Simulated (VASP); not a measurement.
**FeSi2 (Linzhiite) with rev-vdW-DF2 + U: from relaxation to properties**

What structure does FeSi2 (Linzhiite) take at this level, and what are its properties? The steps: magnetic order: ferromagnetic, magnetic order: antiferromagnetic, q = (0, 0, 1/2), magnetic order: antiferromagnetic, q = (1/2, 1/2, 1/2), magnetic order: antiferromagnetic, q = (1/2, 1/2, 0), the orders side by side, full relaxation (rev-vdW-DF2 + U), second relaxation, density, ELF and potential (rev-vdW-DF2 + U), bands along the symmetry lines (rev-vdW-DF2 + U), density of states (rev-vdW-DF2 + U) and zone-centre phonons (rev-vdW-DF2 + U). The start is a cell from a database of measured crystal structures.

Method: rev-vdW-DF2, DFT+U (Fe d 5 eV), spin-polarised from a ferromagnetic start (one magnetic atom a cell); plane waves and PAW (Fe, Si), in the first sound run; inputs show where later runs differ, in VASP 6.6.1.

### 1. The starting structure

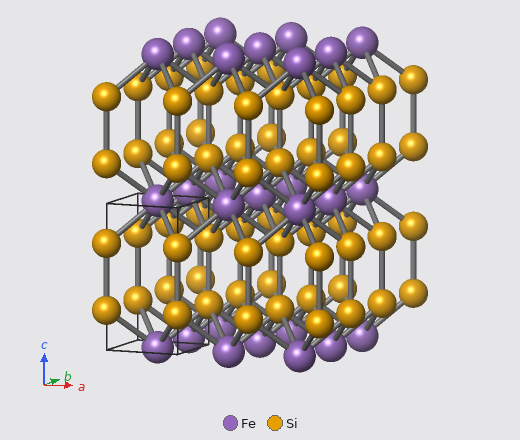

The starting structure, seen slightly off an axis (iron purple, silicon orange). 3×3×2 cells are drawn. Some periodic images of atoms are drawn too.

Structure file:

```cif
data_structure
_symmetry_space_group_name_H-M 'P 1'
_symmetry_Int_Tables_number 1
_cell_length_a 2.6960
_cell_length_b 2.6960
_cell_length_c 5.1470
_cell_angle_alpha 90.000
_cell_angle_beta 90.000
_cell_angle_gamma 90.000
_cell_volume 37.41
loop_
_atom_site_label
_atom_site_type_symbol
_atom_site_fract_x
_atom_site_fract_y
_atom_site_fract_z
_atom_site_occupancy
Fe1 Fe 0.50000 0.50000 0.00000 1
Si2 Si 0.00000 0.00000 0.27170 1
Si3 Si 0.00000 0.00000 0.72830 1
```

### 2. Magnetic order: ferromagnetic

The properties of a magnet depend on its order, so a few collinear patterns are compared first on the cell as listed, beginning with all moments parallel. rev-vdW-DF2 revises the exchange of vdW-DF2 for solids. LUSE_VDW switches on a nonlocal correlation term for dispersion. A Hubbard U penalises fractional filling of the localised shell, which semilocal functionals favour.

INCAR reads:

```
SYSTEM = FeSi2
PREC = Accurate
ENCUT = 400
EDIFF = 1E-06
NELM = 100
ISMEAR = 0
SIGMA = 0.05
LREAL = .FALSE.
ALGO = Normal
GGA = MK
AGGAC = 0
LUSE_VDW = .TRUE.
PARAM1 = 0.1234
PARAM2 = 0.711357
ZAB_VDW = -1.8867
LASPH = .TRUE.
NBANDS = 17
ISPIN = 2
MAGMOM = 3 0 0
LDAU = .TRUE.
LDAUTYPE = 2
LDAUL = 2 -1
LDAUU = 5 0
LDAUJ = 0 0
LDAUPRINT = 1
LMAXMIX = 4
LORBIT = 11
LWAVE = .FALSE.
LCHARG = .FALSE.
KPAR = 8
ISIF = 2
```

POSCAR reads:

```
FeSi2
1.0
    2.6960000000      0.0000000000      0.0000000000
    0.0000000000      2.6960000000      0.0000000000
    0.0000000000      0.0000000000      5.1470000000
Fe Si
1 2
Direct
    0.5000000000      0.5000000000      0.0000000000
    0.0000000000      0.0000000000      0.2717000000
    0.0000000000      0.0000000000      0.7283000000
```

KPOINTS reads:

```
Automatic mesh
0
Gamma
8 8 5
0 0 0
```

Potentials, in the order of the species: Fe and Si (PBE family, release 64).

Command:

```
> mpirun -np 8 vasp_std
```

The log of the run:

```text
[banner, memory and clock lines left out]
running    8 mpi-ranks, on    1 nodes
 distrk:  each k-point on    1 cores,    8 groups
 distr:  one band on    1 cores,    1 groups

 POSCAR found type information on POSCAR FeSi
 POSCAR found :  2 types and       3 ions
|                                                                             |
|           W    W    AA    RRRRR   N    N  II  N    N   GGGG   !!!           |
|           W    W   A  A   R    R  NN   N  II  NN   N  G    G  !!!           |
|           W    W  A    A  R    R  N N  N  II  N N  N  G       !!!           |
|           W WW W  AAAAAA  RRRRR   N  N N  II  N  N N  G  GGG   !            |
|           WW  WW  A    A  R   R   N   NN  II  N   NN  G    G                |
|           W    W  A    A  R    R  N    N  II  N    N   GGGG   !!!           |
|                                                                             |
|     For optimal performance we recommend to set                             |
|       NCORE = 2 up to number-of-cores-per-socket                            |
|     NCORE specifies how many cores store one orbital (NPAR=cpu/NCORE).      |
|     This setting can greatly improve the performance of VASP for DFT.       |
|     The default, NCORE=1 might be grossly inefficient on modern             |
|     multi-core architectures or massively parallel machines. Do your        |
|     Unfortunately you need to use the default for GW and RPA                |
|     calculations (for HF NCORE is supported but not extensively tested      |
|     yet).                                                                   |
|                                                                             |

|                                                                             |
|               ----> ADVICE to this user running VASP <----                  |
|                                                                             |
|     You have switched on vdW-DFT.                                           |
|     This routine was written and supplied by Jiri Klimes. We recommend      |
|     that you carefully read and cite the following publications:            |
|       J. Klimes, D.R. Bowler, A. Michelides                                 |
|          J. Phys.: Cond Matt. 22 022201 (2010)                              |
|       J. Klimes, D.R. Bowler, A. Michelides                                 |
|          Phys. Rev. B. 83, 195131 (2011)                                    |
|     and references therein.                                                 |
|                                                                             |

|                                                                             |
|               ----> ADVICE to this user running VASP <----                  |
|                                                                             |
|     You enforced a specific xc type in the INCAR file but a different       |
|     [... a line on the potential file left out ...]
|     I HOPE YOU KNOW WHAT YOU ARE DOING!                                     |
|                                                                             |

 LDA part: xc-table for (Slater+PW92), standard interpolation
 POSCAR, INCAR and KPOINTS ok, starting setup
 FFT: planning ... GRIDC
 FFT: planning ... GRID_SOFT
 FFT: planning ... GRID
 WAVECAR not read
 entering main loop
       N       E                     dE             d eps       ncg     rms          rms(c)
DAV:   1     0.565324331209E+02    0.56532E+02   -0.55832E+03  3068   0.740E+02
DAV:   2    -0.889916870664E+01   -0.65432E+02   -0.58859E+02  3315   0.165E+02
DAV:   3    -0.117117059207E+02   -0.28125E+01   -0.27587E+01  3948   0.391E+01
DAV:   4    -0.117522819022E+02   -0.40576E-01   -0.40511E-01  3766   0.435E+00
DAV:   5    -0.117530729154E+02   -0.79101E-03   -0.79074E-03  3925   0.651E-01    0.174E+01
DAV:   6    -0.132684022992E+02   -0.15153E+01   -0.11166E+01  3641   0.706E+01    0.144E+01
DAV:   7    -0.110448347675E+02    0.22236E+01   -0.59063E+00  3896   0.584E+01    0.597E+00
DAV:   8    -0.111113575398E+02   -0.66523E-01   -0.42110E-01  4030   0.518E+00    0.331E+00
DAV:   9    -0.111366267539E+02   -0.25269E-01   -0.40049E-02  4292   0.283E+00    0.127E+00
DAV:  10    -0.111718794102E+02   -0.35253E-01   -0.23689E-02  4210   0.218E+00    0.718E-01
DAV:  11    -0.111986363190E+02   -0.26757E-01   -0.27286E-02  4524   0.212E+00    0.657E-01
DAV:  12    -0.112051013985E+02   -0.64651E-02   -0.63742E-03  4620   0.927E-01    0.485E-01
DAV:  13    -0.112086074459E+02   -0.35060E-02   -0.83304E-03  4385   0.126E+00    0.240E-01
DAV:  14    -0.112094405605E+02   -0.83311E-03   -0.13726E-03  4070   0.430E-01    0.877E-02
DAV:  15    -0.112096310988E+02   -0.19054E-03   -0.17454E-04  4145   0.132E-01    0.597E-02
DAV:  16    -0.112096881997E+02   -0.57101E-04   -0.73807E-05  3725   0.865E-02    0.374E-02
DAV:  17    -0.112097000517E+02   -0.11852E-04   -0.23693E-05  4120   0.705E-02    0.992E-03
DAV:  18    -0.112097000699E+02   -0.18153E-07   -0.40596E-06  3206   0.165E-02
   1 F= -.11209700E+02 E0= -.11209236E+02  d E =-.927878E-03  mag=     1.8255
```

Run time: 30 s. Hardware: 8 MPI ranks of Intel Xeon 6975P-C (Granite Rapids), shared host; peak memory 2.2 GiB; 3.2 min of CPU time.

The logs omit lines about the potential files and the build; timing stands in the text.

Parts of OUTCAR (step 2):

```text
ion  position               nearest neighbor table
   1  0.500  0.500  0.000-   2 2.36   3 2.36   2 2.36   3 2.36   2 2.36   3 2.36   2 2.36   3 2.36

  LATTYP: Found a simple tetragonal cell.
 ALAT       =     2.6960000000
 C/A-ratio  =     1.9091246291

 Subroutine GETGRP returns: Found 16 space group operations
 (whereof 16 operations were pure point group operations)

The static configuration has the point symmetry D_4h.

 Found     45 irreducible k-points:

   k-points           NKPTS =     45   k-points in BZ     NKDIM =     45   number of bands    NBANDS=     17

   dimension x,y,z NGX =    18 NGY =   18 NGZ =   36
   dimension x,y,z NGXF=    36 NGYF=   36 NGZF=   72

   ENCUT  =  400.0 eV  29.40 Ry    5.42 a.u.   4.40  4.40  8.39*2*pi/ulx,y,z

   NELECT =      16.0000    total number of electrons

 k-points in reciprocal lattice and weights: Automatic mesh
   0.00000000  0.00000000  0.00000000       0.003
   0.12500000  0.00000000  0.00000000       0.013
   0.25000000  0.00000000  0.00000000       0.013
   0.37500000  0.00000000  0.00000000       0.013
   0.50000000  0.00000000  0.00000000       0.006
   0.12500000  0.12500000  0.00000000       0.013
   0.25000000  0.12500000  0.00000000       0.025
   0.37500000  0.12500000  0.00000000       0.025
   0.50000000  0.12500000  0.00000000       0.013
[...]
0.50000000  0.37500000  0.40000000       0.025
   0.50000000  0.50000000  0.40000000       0.006

atom =   1  type =  1  l = 2

 onsite density matrix

spin component  1

  0.8458 -0.0000  0.0000  0.0000  0.0000
 -0.0000  0.8628 -0.0000  0.0000 -0.0000
  0.0000 -0.0000  0.8969  0.0000  0.0000
  0.0000  0.0000  0.0000  0.8628  0.0000
  0.0000 -0.0000  0.0000  0.0000  0.9468

spin component  2

  0.8012  0.0000  0.0000 -0.0000  0.0000
  0.0000  0.2809 -0.0000  0.0000  0.0000
  0.0000 -0.0000  0.7487  0.0000  0.0000
 -0.0000  0.0000  0.0000  0.2809 -0.0000
  0.0000  0.0000  0.0000 -0.0000  0.2599

 occupancies and eigenvectors

  o =  0.2599  v =  0.0000  0.0000  0.0000  0.0000  0.0000  0.0000 -0.0000  0.0000 -0.0000 -1.0000      0.0000  0.0000  0.0000  0.0000  0.0000  0.0000  0.0000  0.0000  0.0000  0.0000
  o =  0.2809  v =  0.0000  0.0000  0.0000  0.0000  0.0000  0.0000  0.9875  0.0000  0.1574 -0.0000      0.0000  0.0000  0.0000  0.0000  0.0000  0.0000  0.0000  0.0000  0.0000  0.0000
  o =  0.2809  v =  0.0000  0.0000  0.0000  0.0000  0.0000  0.0000 -0.1574 -0.0000  0.9875 -0.0000      0.0000  0.0000  0.0000  0.0000  0.0000  0.0000  0.0000  0.0000  0.0000  0.0000
  o =  0.7487  v =  0.0000  0.0000  0.0000  0.0000  0.0000  0.0000  0.0000 -1.0000 -0.0000 -0.0000      0.0000  0.0000  0.0000  0.0000  0.0000  0.0000  0.0000  0.0000  0.0000  0.0000
  o =  0.8012  v =  0.0000  0.0000  0.0000  0.0000  0.0000  1.0000  0.0000  0.0000  0.0000  0.0000      0.0000  0.0000  0.0000  0.0000  0.0000  0.0000  0.0000  0.0000  0.0000  0.0000
  o =  0.8458  v =  1.0000  0.0000  0.0000  0.0000  0.0000  0.0000  0.0000  0.0000  0.0000  0.0000      0.0000  0.0000  0.0000  0.0000  0.0000  0.0000  0.0000  0.0000  0.0000  0.0000
  o =  0.8628  v =  0.0000  0.8870 -0.0000 -0.4617 -0.0000  0.0000  0.0000  0.0000  0.0000  0.0000      0.0000  0.0000  0.0000  0.0000  0.0000  0.0000  0.0000  0.0000  0.0000  0.0000
  o =  0.8628  v =  0.0000 -0.4617  0.0000 -0.8870  0.0000  0.0000  0.0000  0.0000  0.0000  0.0000      0.0000  0.0000  0.0000  0.0000  0.0000  0.0000  0.0000  0.0000  0.0000  0.0000
  o =  0.8969  v =  0.0000 -0.0000 -1.0000 -0.0000  0.0000  0.0000  0.0000  0.0000  0.0000  0.0000      0.0000  0.0000  0.0000  0.0000  0.0000  0.0000  0.0000  0.0000  0.0000  0.0000
  o =  0.9468  v =  0.0000 -0.0000 -0.0000 -0.0000 -1.0000  0.0000  0.0000  0.0000  0.0000  0.0000      0.0000  0.0000  0.0000  0.0000  0.0000  0.0000  0.0000  0.0000  0.0000  0.0000

 average (electrostatic) potential at core
       1 -39.2151       2 -80.0663       3 -80.0663

 E-fermi :  10.1252

 spin component 1
 k-point     1 :       0.0000    0.0000    0.0000
  band No.  band energies     occupation
    ...
      4       3.7211      1.00000
      5       5.8122      1.00000
      6       5.8122      1.00000
      7       6.2756      1.00000
      8       7.1557      1.00000
      9      14.3105      0.00000
     10      14.3105      0.00000
     11      16.2576      0.00000
     12      16.5582      0.00000
     13      17.2442      0.00000
    ...

 k-point     2 :       0.1250    0.0000    0.0000
  band No.  band energies     occupation
    ...
      4       3.8007      1.00000
      5       5.7325      1.00000
      6       5.8535      1.00000
      7       6.2844      1.00000
      8       6.9472      1.00000
      9      11.6763      0.00000
     10      14.6881      0.00000
     11      15.5435      0.00000
     12      16.5874      0.00000
     13      17.0908      0.00000
    ...

 k-point     3 :       0.2500    0.0000    0.0000
  band No.  band energies     occupation
    ...
      5       5.6335      1.00000
      6       5.9550      1.00000
      7       6.1267      1.00000
      8       6.4935      1.00000
      9       8.8445      1.00000
     10      12.7589      0.00000
     11      15.0958      0.00000
     12      15.6930      0.00000
     13      17.3825      0.00000
     14      17.5061      0.00000
    ...

 k-point     4 :       0.3750    0.0000    0.0000
  band No.  band energies     occupation
    ...
      5       5.6057      1.00000
      6       5.7816      1.00000
      7       6.0592      1.00000
      8       6.0921      1.00000
      9       7.6781      1.00000
     10      10.5193      0.00000
     11      12.4602      0.00000
     12      17.0695      0.00000
     13      17.6890      0.00000
     14      18.8177      0.00000
    ...

 k-point     5 :       0.5000    0.0000    0.0000
  band No.  band energies     occupation
    ...
      6       5.9377      1.00000
      7       6.0181      1.00000
      8       6.1030      1.00000
      9       7.4782      1.00000
     10       9.5256      1.00000
     11      11.3687      0.00000
     12      17.8406      0.00000
     13      18.0370      0.00000
     14      19.7495      0.00000
     15      20.1480      0.00000
    ...

 k-point     6 :       0.1250    0.1250    0.0000
  band No.  band energies     occupation
    ...
      4       3.9047      1.00000
      5       5.4709      1.00000
      6       6.0882      1.00000
      7       6.3065      1.00000
      8       6.7067      1.00000
      9      11.5469      0.00000
     10      12.5374      0.00000
     11      15.2017      0.00000
     12      16.8139      0.00000
     13      17.1248      0.00000
    ...

Total vdW correction in eV:      1.9287829

  Total        3.2347964      3.2347964      1.9985510      0.0000000      0.0000000      0.0000000
  in kB      138.5363001    138.5363001     85.5917456      0.0000000      0.0000000      0.0000000
  external PRESSURE =     120.8881153 kB  Pullay stress =       0.0000000 kB

  energy-cutoff  :      400.00
  volume of cell :       37.41
      direct lattice vectors                 reciprocal lattice vectors
     2.696000000  0.000000000  0.000000000     0.370919881  0.000000000  0.000000000
     0.000000000  2.696000000  0.000000000     0.000000000  0.370919881  0.000000000
     0.000000000  0.000000000  5.147000000     0.000000000  0.000000000  0.194287935

 POSITION                                       TOTAL-FORCE (eV/Angst)
 -----------------------------------------------------------------------------------
      1.34800      1.34800      0.00000         0.000000      0.000000      0.000000
      0.00000      0.00000      1.39844        -0.000000     -0.000000      0.917899
      0.00000      0.00000      3.74856         0.000000      0.000000     -0.917899
 -----------------------------------------------------------------------------------
    total drift:                                0.000000      0.000000      0.000000

  FREE ENERGIE OF THE ION-ELECTRON SYSTEM (eV)
  ---------------------------------------------------
  free  energy   TOTEN  =       -11.2097000699 eV

  energy  without entropy=      -11.2087721921  energy(sigma->0) =      -11.20923613

Total vdW correction in eV:      1.9287804

 total charge
# of ion       s       p       d       tot
------------------------------------------
    1        0.462   0.689   6.743   7.894
    2        0.746   0.908   0.000   1.654
    3        0.746   0.908   0.000   1.654
--------------------------------------------------
tot          1.954   2.506   6.743  11.202

 magnetization (x)
# of ion       s       p       d       tot
------------------------------------------
    1        0.003   0.006   2.041   2.050
    2       -0.013  -0.040   0.000  -0.053
    3       -0.013  -0.040   0.000  -0.053
--------------------------------------------------
tot         -0.023  -0.074   2.041   1.944

[... 6 further parts left out ...]
```

The k-mesh is coarse for a metal. A U on the itinerant d states of such a compound is hard to justify; it moves the bands at the Fermi level and favours large moments. The PAW data sets were made with PBE, which is usual practice but a small mismatch for other functionals. At this level the cell is under a pressure of 12.1 GPa, so at these settings it is away from equilibrium.

Numbers from this step:

* SCF cycles: 18
* electrons: 16
* bands: 17
* irreducible k-points: 45
* symmetry operations: 16
* free energy (TOTEN): -11.21 eV
* energy at zero smearing: -11.21 eV
* Fermi energy: 10.13 eV
* pressure: 12.09 GPa
* moment of the cell, from the last line of the log: 1.825 μB
* metallic: yes

Spin moment in the PAW sphere by atom:

| atom | spin moment in the PAW sphere (μB) |
| --- | --- |
| Fe1 | 2.05 |
| Si2 | -0.05 |
| Si3 | -0.05 |

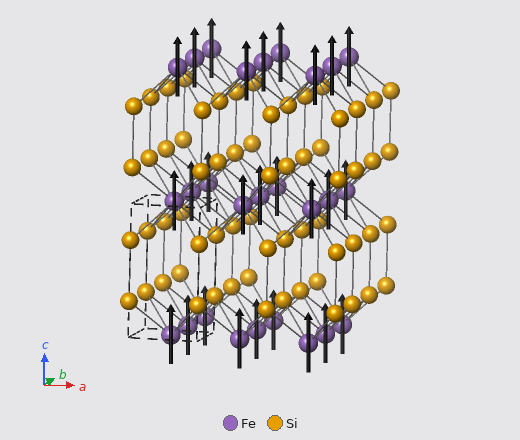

Spin moment in the PAW sphere as arrows, the longest 2.05 μB. Up and down stand for the sign. Arrows give size and sign along the axis of quantisation, drawn up and down the page. 3×3×2 cells are drawn. Some periodic images of atoms are drawn too.

Force by atom:

```csv
atom,x (eV/Å),y (eV/Å),z (eV/Å),size
Fe1,0.000,0.000,0.000,0.000
Si2,0.000,0.000,0.918,0.918
Si3,0.000,0.000,-0.918,0.918
```

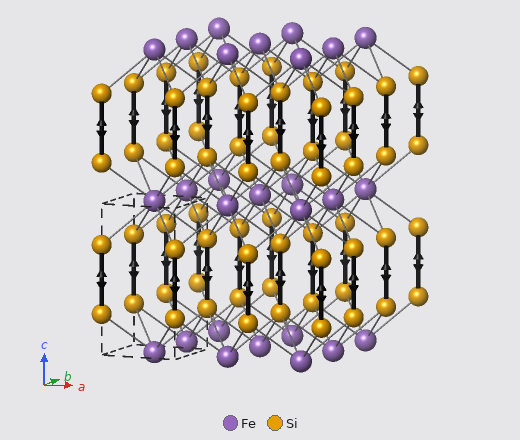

Force as arrows, the longest 0.918 eV/Å. 3×3×2 cells are drawn. Some periodic images of atoms are drawn too.

The run ends ferromagnetic with a largest moment of 2.05 μB, and the mesh shows no gap.

(Continued in part 2 of 10.)

[Lines on the potential files, build, host, timing and source positions are cut from VASP's logs without a mark.]

[Logs are printed without paths, hosts, clocks, repeated set-up lines and the standing remarks that a program may print on its own settings, such as how far it seeks lower states.]

[Hosts, paths, dates, database ids (printed as entryN), source tags and the programs' standing remarks are cut or masked in the printed files.]

[A measured line is paired with the nearest computed mode of its activity, which favours agreement.]

[In band tables of VASP the shares of atoms and orbitals are scaled to a sum of 1 inside the atoms' spheres.]
